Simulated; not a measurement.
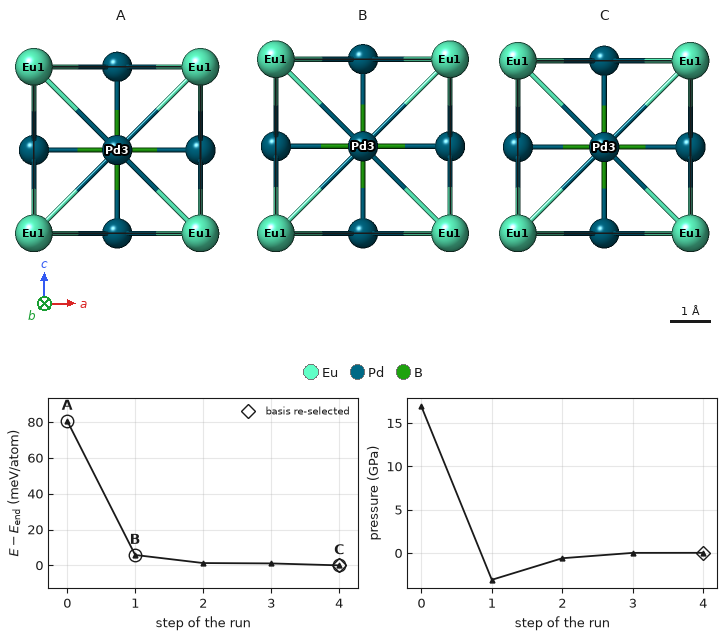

Frames of a relaxation of solid EuBPd$_{3}$ (a generated structure, set up in Pm-3m) (coarse preliminary run), marked on the history of the run. The picture is a ball-and-stick view of the cell of the calculation, seen along the b axis.

Computed with DFT PBE, scalar-relativistic, plane waves, PAW.

Input file:
```yaml
crystal:
  lattice:
    - [4.20993989, 0.0, 0.0]
    - [0.0, 4.20993989, 0.0]
    - [0.0, 0.0, 4.20993989]
  atoms:
    - { symbol: Eu, position: [0.0, 0.0, 0.0], spin: 7.25 }
    - { symbol: Pd, position: [0.0, 0.5, 0.5] }
    - { symbol: Pd, position: [0.5, 0.0, 0.5] }
    - { symbol: Pd, position: [0.5, 0.5, 0.0] }
    - { symbol: B, position: [0.5, 0.5, 0.5] }
basis:
  ecutwfc: 420
kpoints:
  mp_grid: { grid: [6, 6, 6] }
hamiltonian:
  xc: pbe
scf:
  occupations: { method: gaussian, width: 0.1 }
output:
  forces: true
  stress: true
  eigenvalues: true
  populations: true
  hubbard: { sites: [{ species: Eu, l: f }] }
magnetization:
  spin_polarized: true
relax:
  adjacent_minimum: "off"
  f_tol: 0.05
  max_steps: 80
  cell: { stress_tol: 0.5 }
```

Command:
```bash
dft run input.yaml --threads 8 --pin off --max-ram 14336MiB --backend cpu --events-out ev --progress --plain --runs-dir out
```

Q: Describe the path.

A: The atoms keep their places relative to the cell (all moves are under 0.005 Å). Cell: a = b = c 4.210 → 4.363 Å (+3.6 %). Volume +11.3 %. Some distances before and after: Eu1–B5 3.646 → 3.779 Å, Eu1–Pd2 2.977 → 3.085 Å, Pd2–B5 2.105 → 2.182 Å. The space group stays Pm-3m (No. 221). The energy falls by 80.7 meV per atom in 3 accepted moves (4 points after the start). All forces vanish by symmetry, so only the cell relaxes. The pressure goes from 16.93 to 0.04 GPa. At 1 point the geometry stayed and the basis and grid were re-selected for the new cell (energy shift of 1.1 meV per atom at most each time). The run took 11 s on 8 threads of Arm Neoverse V1, with other jobs on the host, peak memory 0.6 GiB. From step 0 to 1: volume +14.4 %, energy −74.9 meV per atom. From step 1 to 4: volume −2.7 %, energy −5.8 meV per atom.

```
step  E − E(0), meV/atom  pressure, GPa  volume, Å³/atom                      note
   0                0.00          16.93           14.923                          
   1              -74.87          -3.08           17.065                          
   2              -79.38          -0.59           16.697                          
   3              -79.59           0.03           16.612                          
   4              -80.67           0.04           16.612  same geometry, new basis
```

Limits of the set-up: 4f states are treated without a Hubbard U.
